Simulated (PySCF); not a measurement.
# C3H7ClSi: one change and its effect

System: C3H7ClSi.
Method of run 1: GIAO PBE0/6-31G* NMR shielding, non-relativistic, gas phase (PySCF 2.14.0).

The geometry comes from this level: PBE0-D3(BJ)/def2-SVP. Text and figures count atoms from 1; the logs count them from 0 in places.

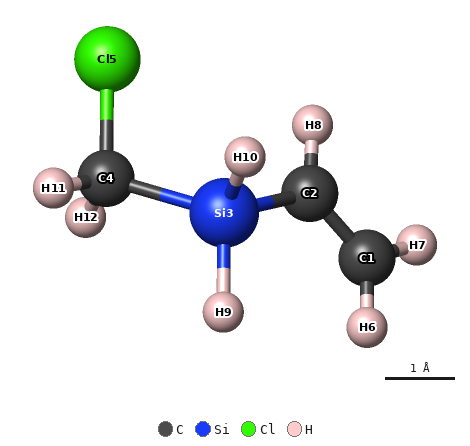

Fig. 1: The input geometry (ball-and-stick view, seen at an oblique angle; atoms are numbered from 1 in the order of the input). Bond lengths as drawn: C–C 1.34 Å, C–Cl 1.80 Å, C–H 1.10 Å, C–Si 1.86 to 1.90 Å and H–Si 1.49 to 1.50 Å.

### Input, run 1
```
{"job": {"kind": "nmr", "xc": "PBE0", "basis": "6-31G*", "pop": true}, "charge": 0, "multiplicity": 1}
C      0.786682     0.310097     2.207819
C      2.029335     0.673283     2.545598
Si     3.373637     1.029769     1.303067
C      4.902808    -0.021699     1.694032
Cl     5.486267     0.384194     3.342339
H      0.481782     0.202860     1.160644
H      0.015281     0.103095     2.958423
H      2.280549     0.761432     3.610684
H      2.884395     0.690024    -0.071298
H      3.795305     2.462665     1.338604
H      5.726818     0.164162     0.989701
H      4.671611    -1.096760     1.677056
```

The first line tells a small driver script what to run in PySCF; the rest is the geometry in Å.

Launched with:
```bash
OMP_NUM_THREADS=1 python <driver script> task.json out
```

Hardware: 1 CPU thread, shared host.

### Output (run 1)
```
coarse grid: 10848 points
cycle   1  E = -867.7572430256  dE =  2.104e-01  |g| = 3.191e-01  |ddm| = 3.031e+00
cycle   2  E = -867.7580809599  dE = -8.379e-04  |g| = 3.171e-01  |ddm| = 7.228e-01
cycle   3  E = -867.7868191239  dE = -2.874e-02  |g| = 4.762e-02  |ddm| = 3.768e-01
cycle   4  E = -867.7872709701  dE = -4.518e-04  |g| = 2.494e-02  |ddm| = 5.708e-02
cycle   5  E = -867.7874260949  dE = -1.551e-04  |g| = 6.702e-03  |ddm| = 2.469e-02
cycle   6  E = -867.7874380838  dE = -1.199e-05  |g| = 1.734e-03  |ddm| = 7.270e-03
cycle   7  E = -867.7874388660  dE = -7.822e-07  |g| = 3.645e-04  |ddm| = 1.944e-03
final grid: 94904 points
cycle   8  E = -867.7344064070  dE = -1.137e-05  |g| = 6.417e-03  |ddm| = 1.410e-02
cycle   9  E = -867.7344031363  dE =  3.271e-06  |g| = 7.406e-03  |ddm| = 1.284e-02
cycle  10  E = -867.7344179429  dE = -1.481e-05  |g| = 6.685e-04  |ddm| = 6.887e-03
cycle  11  E = -867.7344180662  dE = -1.233e-07  |g| = 1.411e-04  |ddm| = 8.491e-04
cycle  12  E = -867.7344180709  dE = -4.623e-09  |g| = 5.604e-05  |ddm| = 1.602e-04
cycle  13  E = -867.7344180716  dE = -7.383e-10  |g| = 2.274e-05  |ddm| = 6.705e-05
converged SCF energy = -867.7344180716

GIAO shielding tensors (ppm)
atom      isotropic    diamagn.    paramagn.     s11        s22        s33       span
  0 C       59.935     259.198    -199.264    -55.165     65.076    169.894    225.059
  1 C       70.593     251.751    -181.158    -36.417     59.033    189.163    225.581
  2 Si     431.668     883.178    -451.509    394.801    439.576    460.627     65.825
  3 C      166.180     251.506     -85.326    147.206    153.074    198.261     51.055
  4 Cl     936.644    1140.569    -203.925    825.123    884.638   1100.170    275.047
  5 H       25.730      35.668      -9.938     22.247     24.958     29.986      7.738
  6 H       25.694      29.846      -4.152     22.469     25.135     29.478      7.009
  7 H       25.515      25.680      -0.166     23.222     24.005     29.317      6.095
  8 H       27.359      32.613      -5.254     24.229     25.877     31.970      7.741
  9 H       27.301      28.895      -1.594     24.119     25.997     31.787      7.669
 10 H       29.314      27.109       2.206     23.537     28.126     36.280     12.743
 11 H       29.405      29.237       0.168     24.253     27.989     35.973     11.720
```

Run 2 used a changed input.

### The two runs side by side

```csv
quantity,run 1,run 2
outcome,converged,converged
total energy (hartree),−867.734418,−867.782653
HOMO (eV),−7.72,−7.77
LUMO (eV),−0.26,−0.39
dipole moment (D),1.85,1.66
shielding of C1 (ppm),59.9,58.6
shielding of C2 (ppm),70.6,66.4
shielding of Si3 (ppm),431.7,450.9
shielding of C4 (ppm),166.2,165.1
shielding of Cl5 (ppm),936.6,941.7
shielding of H11 (ppm),29.3,28.5
shielding of H12 (ppm),29.4,28.5
SCF iterations,13,13
basis functions,92,113
wall time (shared host),7.1 s,9.2 s
```

What was changed in the input?

The change (lines with − go, lines with + come):
```diff
-"basis": "6-31G*"
+"basis": "cc-pVDZ"
```

The total energy of run 2 is 30.3 kcal/mol lower, which measures the change of settings and not a stability. The LUMO goes from −0.26 to −0.39 eV. The dipole moment goes from 1.85 to 1.66 D. Of all shieldings, the largest change is that of Si3, by +19.2 ppm. The number of SCF iterations is the same. The basis functions go from 92 to 113.

### Output (run 2)
```
coarse grid: 10848 points
cycle   1  E = -867.7384656164  dE =  2.421e-01  |g| = 2.990e-01  |ddm| = 6.005e+00
cycle   2  E = -867.7386714407  dE = -2.058e-04  |g| = 3.016e-01  |ddm| = 1.257e+00
cycle   3  E = -867.7644794935  dE = -2.581e-02  |g| = 4.705e-02  |ddm| = 6.030e-01
cycle   4  E = -867.7649394696  dE = -4.600e-04  |g| = 2.391e-02  |ddm| = 1.024e-01
cycle   5  E = -867.7650803366  dE = -1.409e-04  |g| = 6.897e-03  |ddm| = 4.248e-02
cycle   6  E = -867.7650930564  dE = -1.272e-05  |g| = 1.750e-03  |ddm| = 1.312e-02
cycle   7  E = -867.7650938573  dE = -8.009e-07  |g| = 4.070e-04  |ddm| = 3.062e-03
final grid: 94904 points
cycle   8  E = -867.7826409226  dE = -1.025e-05  |g| = 6.612e-03  |ddm| = 4.289e-02
cycle   9  E = -867.7826364721  dE =  4.450e-06  |g| = 7.812e-03  |ddm| = 2.563e-02
cycle  10  E = -867.7826530530  dE = -1.658e-05  |g| = 7.950e-04  |ddm| = 1.374e-02
cycle  11  E = -867.7826532240  dE = -1.710e-07  |g| = 1.605e-04  |ddm| = 1.487e-03
cycle  12  E = -867.7826532304  dE = -6.345e-09  |g| = 5.969e-05  |ddm| = 3.277e-04
cycle  13  E = -867.7826532312  dE = -8.463e-10  |g| = 2.312e-05  |ddm| = 1.144e-04
converged SCF energy = -867.7826532312

GIAO shielding tensors (ppm)
atom      isotropic    diamagn.    paramagn.     s11        s22        s33       span
  0 C       58.638     258.669    -200.031    -60.465     63.430    172.948    233.412
  1 C       66.436     249.685    -183.249    -46.014     53.341    191.981    237.996
  2 Si     450.908     885.048    -434.140    415.389    455.578    481.758     66.369
  3 C      165.059     246.391     -81.333    143.866    150.567    200.742     56.876
  4 Cl     941.689    1140.895    -199.206    831.823    890.696   1102.549    270.725
  5 H       24.993      37.052     -12.060     21.200     24.410     29.368      8.168
  6 H       24.899      29.926      -5.027     21.440     24.398     28.859      7.419
  7 H       24.664      27.017      -2.353     21.573     23.479     28.939      7.366
  8 H       26.948      33.057      -6.109     23.836     25.159     31.849      8.013
  9 H       26.854      29.012      -2.158     23.700     25.385     31.476      7.777
 10 H       28.462      26.473       1.989     22.836     27.257     35.294     12.457
 11 H       28.515      29.235      -0.720     23.399     27.132     35.015     11.616
```

Hardware used for the timed runs behind this: one thread of Arm Neoverse V2. The machines were shared with other jobs.
